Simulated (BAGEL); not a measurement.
# UHF/6-31G(d) (density fitting with qzvpp-jkfit, spherical functions) run of BSiH2Cl2 (SMILES [SiH2]B(Cl)Cl)

Aim: the vertical ionisation energy of BSiH2Cl2 at UHF/6-31G* (density fitting with qzvpp-jkfit, spherical functions), from 2 runs. 

The results are computed with BAGEL 1.2.2.

## 1. Starting point

BSiH2Cl2 has 6 atoms, charge 0, and is taken as a doublet. As SMILES, `[SiH2]B(Cl)Cl`. The coordinates come from a GFN2-xTB relaxation.

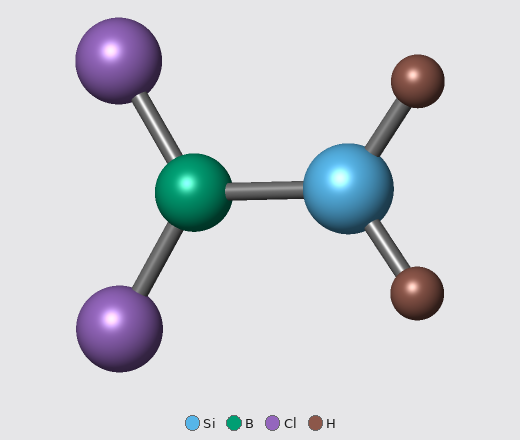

Viewed from a chosen angle; silicon blue, boron teal, chlorine purple, hydrogen brown.

## 2. The energy at UHF/6-31G(d) (density fitting with qzvpp-jkfit, spherical functions)

The input, input.json:

```json
{ "bagel" : [

{
  "title" : "molecule",
  "basis" : "6-31gs.json",
  "df_basis" : "qzvpp-jkfit",
  "angstrom" : true,
  "geometry" : [
    { "atom" : "Si", "xyz" : [      -0.277600,       0.899120,      -0.240490 ] },
    { "atom" : "B", "xyz" : [       0.260960,      -0.855210,       0.234790 ] },
    { "atom" : "Cl", "xyz" : [       0.075530,      -1.470010,       1.870910 ] },
    { "atom" : "Cl", "xyz" : [       0.980940,      -1.942080,      -0.950460 ] },
    { "atom" : "H", "xyz" : [      -0.162710,       1.486720,      -1.572240 ] },
    { "atom" : "H", "xyz" : [      -0.877120,       1.881470,       0.657500 ] }
  ]
},

{
  "title" : "uhf",
  "nopen" : 1
},

{
  "title" : "print",
  "file" : "orbitals.molden",
  "orbitals" : true
}

]}
```

The basis set 6-31G* is read from a file made from the Basis Set Exchange's data (not shown).

Run with:

```sh
BAGEL_NUM_THREADS=1 BAGEL input.json > input.out
```

The program printed:

```text
* using 1 threads per process

  ===============================================================
  ===============================================================

  *** Geometry ***

  { "atom" : "Si", "xyz" : [     -0.524588,      1.699091,     -0.454460 ] },
  { "atom" : "B", "xyz" : [      0.493143,     -1.616113,      0.443689 ] },
  { "atom" : "Cl", "xyz" : [      0.142731,     -2.777916,      3.535508 ] },
  { "atom" : "Cl", "xyz" : [      1.853708,     -3.669999,     -1.796109 ] },
  { "atom" : "H", "xyz" : [     -0.307477,      2.809494,     -2.971103 ] },
  { "atom" : "H", "xyz" : [     -1.657517,      3.555463,      1.242495 ] },

  Number of auxiliary basis functions:      495

  Since a DF basis is specified, we compute 2- and 3-index integrals:
    o Being stored without compression. Storage requirement is 0.021 GB

  Number of basis functions:       72
  Number of electrons      :       55

    * METHOD: MOLECULE                             0.24

  *** Open-shell HF ***

  === Nuclear Repulsion ===
   221.5756992508

      * DIIS with orbital gradients will be used.

  === UHF iteration (6-31gs.json) ===
      0      -1233.67972897          0.01732411           0.12
      1      -1233.74550088          0.00632465           0.12
      2      -1233.75352048          0.00286567           0.12
      3      -1233.75508305          0.00091579           0.12
      4      -1233.75561538          0.00037025           0.12
      5      -1233.75573917          0.00020860           0.12
      6      -1233.75583097          0.00005926           0.12
      7      -1233.75583731          0.00002478           0.12
      8      -1233.75583833          0.00000459           0.12
      9      -1233.75583836          0.00000174           0.12
     10      -1233.75583838          0.00000073           0.12
     11      -1233.75583838          0.00000028           0.12
     12      -1233.75583838          0.00000012           0.12
     13      -1233.75583838          0.00000005           0.12
     14      -1233.75583838          0.00000003           0.12
     15      -1233.75583838          0.00000001           0.12
    * SCF iteration converged.

    * S^2 (UHF) is 0.7616

    * Permanent dipole moment:
           (    0.214813,    -0.678419,     0.171531) a.u.

    * METHOD: UHF                                  2.10

    * METHOD: PRINT                                0.01

  ===============================================================
```

Wall time 2.5 s (1 thread of Arm Neoverse V1, shared host); peak memory 0.11 GiB.

## 3. The singlet cation at the same level

The input, calc.json:

```json
{ "bagel" : [

{
  "title" : "molecule",
  "basis" : "6-31gs.json",
  "df_basis" : "qzvpp-jkfit",
  "angstrom" : true,
  "geometry" : [
    { "atom" : "Si", "xyz" : [   -0.277600,    0.899120,   -0.240490 ] },
    { "atom" : "B", "xyz" : [    0.260960,   -0.855210,    0.234790 ] },
    { "atom" : "Cl", "xyz" : [    0.075530,   -1.470010,    1.870910 ] },
    { "atom" : "Cl", "xyz" : [    0.980940,   -1.942080,   -0.950460 ] },
    { "atom" : "H", "xyz" : [   -0.162710,    1.486720,   -1.572240 ] },
    { "atom" : "H", "xyz" : [   -0.877120,    1.881470,    0.657500 ] }
  ]
},
{ "title" : "hf", "charge" : 1 },
{ "title" : "print", "file" : "orbitals.molden", "orbitals" : true }

]}
```

The basis set 6-31G* is read from a file made from the Basis Set Exchange's data (not shown).

Run with:

```sh
BAGEL_NUM_THREADS=1 BAGEL calc.json > calc.out
```

The program printed:

```text
* using 1 threads per process

  ===============================================================
  ===============================================================

  *** Geometry ***

  { "atom" : "Si", "xyz" : [     -0.524588,      1.699091,     -0.454460 ] },
  { "atom" : "B", "xyz" : [      0.493143,     -1.616113,      0.443689 ] },
  { "atom" : "Cl", "xyz" : [      0.142731,     -2.777916,      3.535508 ] },
  { "atom" : "Cl", "xyz" : [      1.853708,     -3.669999,     -1.796109 ] },
  { "atom" : "H", "xyz" : [     -0.307477,      2.809494,     -2.971103 ] },
  { "atom" : "H", "xyz" : [     -1.657517,      3.555463,      1.242495 ] },

  Number of auxiliary basis functions:      495

  Since a DF basis is specified, we compute 2- and 3-index integrals:
    o Being stored without compression. Storage requirement is 0.021 GB

  Number of basis functions:       72
  Number of electrons      :       55

    * METHOD: MOLECULE                             0.24

  *** RHF ***

  === Nuclear Repulsion ===
   221.5756992508

      * DIIS with orbital gradients will be used.

  === RHF iteration (6-31gs.json) ===
      0      -1233.34592018          0.01237117           0.06
      1      -1233.44443464          0.00631357           0.06
      2      -1233.46467896          0.00146737           0.06
      3      -1233.46627594          0.00026111           0.06
      4      -1233.46634407          0.00008050           0.06
      5      -1233.46635235          0.00002683           0.06
      6      -1233.46635346          0.00000709           0.06
      7      -1233.46635354          0.00000176           0.06
      8      -1233.46635355          0.00000077           0.06
      9      -1233.46635355          0.00000019           0.06
     10      -1233.46635355          0.00000004           0.06
     11      -1233.46635355          0.00000001           0.06
     12      -1233.46635355          0.00000000           0.06
    * SCF iteration converged.

    * Permanent dipole moment:
           (    0.856873,    -2.761826,     0.732252) a.u.

    * METHOD: HF                                   0.91

    * METHOD: PRINT                                0.01

  ===============================================================
```

Wall time 1.3 s (1 thread of Arm Neoverse V1, shared host); peak memory 0.11 GiB.

## 4. Results

At UHF/6-31G* (density fitting with qzvpp-jkfit, spherical functions):

| quantity | value |
| --- | --- |
| doublet BSiH2Cl2: total energy | -1233.75584 Eh |
| doublet BSiH2Cl2: dipole moment | 1.86 D |
| doublet BSiH2Cl2: ⟨S²⟩ | 0.762 |
| singlet cation: total energy | -1233.46635 Eh |
| singlet cation: HOMO energy | -17.22 eV |
| singlet cation: LUMO energy | -7.16 eV |
| singlet cation: HOMO–LUMO gap | 10.06 eV |
| vertical ionisation energy (to the singlet cation) | 7.877 eV |

**Reading.** Removing an electron at fixed nuclei costs 7.88 eV (760 kJ/mol). Only the singlet of the ionised species was computed; a triplet could lie lower.
